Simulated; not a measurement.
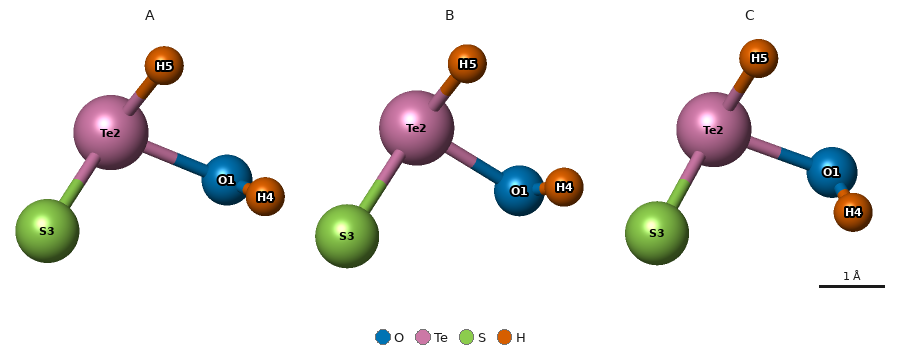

3 geometries from one relaxation of H2TeSO, in shuffled order. The picture is a ball-and-stick view, seen at a tilt.

These are results of an electronic-structure code, RKS PBE-D4/def2-SVP, not measurements. Set-up: force threshold 0.03 eV/Å; at most 250 steps.

Put them in the order of the run, from the start to the converged end.

B, A, C. They are steps 0, 3, 8, at +29.2 kJ/mol, +3.44 kJ/mol relative to the last. The energy falls by 29.2 kJ/mol in 7 accepted moves (8 points after the start). The largest force component goes from 2.5 to 0.014 eV/Å. The line search rejected the trial step at point 2 of the run, counted from 0. The atom that moves furthest after the best rigid fit is H4 (0.42 Å). Largest moves by element: H 0.42 Å, O 0.34 Å, S 0.16 Å, Te 0.06 Å. Among the contacts that change: Te2–S3 2.358 → 2.264 Å, O1–Te2 1.960 → 2.037 Å, Te2–H5 1.690 → 1.736 Å, O1–H4 0.962 → 0.983 Å. Among the angles between lasting bonds that change: O1–Te2–S3 101.1° → 107.6°, O1–Te2–H5 97.6° → 93.3°, S3–Te2–H5 105.1° → 101.7°. Among other motions, groups turn about O1–Te2 by about 55°. The run took 12 s on 2 threads of Intel Xeon Platinum 8259CL @ 2.50GHz (shared host).
